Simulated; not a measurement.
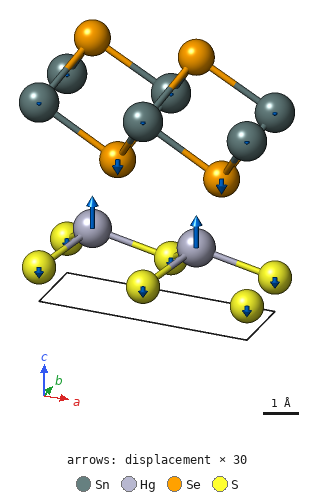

A relaxation of a free-standing layer of SnHgSe2S (a generated structure, set up in P3m1). The starting structure is drawn; blue arrows show the displacements, 30 times their true length.

A ball-and-stick model of the 2 × 1 repeat of the cell, outlined in the plane, without the vacuum, seen slightly off an axis.

Computed with an electronic-structure code, DFT PBE+D3(BJ), scalar-relativistic, plane waves, PAW. (plane-wave cutoff 420 eV; k-point mesh 12 × 12 × 1; occupations fermi dirac; smearing width 0.15 eV; no spin polarisation; cell and atoms relaxed; force threshold 0.001 eV/Å; at most 60 steps)

### Atoms of which element are displaced furthest, and by how much?

Mercury: up to 0.032 Å, against 0.016 Å for selenium.

### What did the optimiser do to the structure, and how much energy did it gain?

The largest move relative to the cell and the layer's centre is that of the Hg atom, 0.032 Å along the normal (+c). Largest moves by element: Hg 0.032 Å, Se 0.016 Å, S 0.011 Å, Sn 0.004 Å. In the plane the drawn cell goes a 7.992 → 7.976 Å (−0.2 %), b 3.996 → 3.988 Å (−0.2 %). Some distances before and after: Hg–S 2.433 → 2.443 Å. After 6 accepted moves (7 points after the start) the energy has fallen by 1.1 meV per cell of the calculation. The largest force component goes from 0.046 to under 0.0001 eV/Å. The SCF was repeated once at an unchanged geometry on a basis and grid sized afresh for the cell, which shifted the energy by 0.1 meV per cell of the calculation at most. Cost: 7.5 min on 1 thread of Arm Neoverse V2 (shared host), peak memory 0.83 GiB.
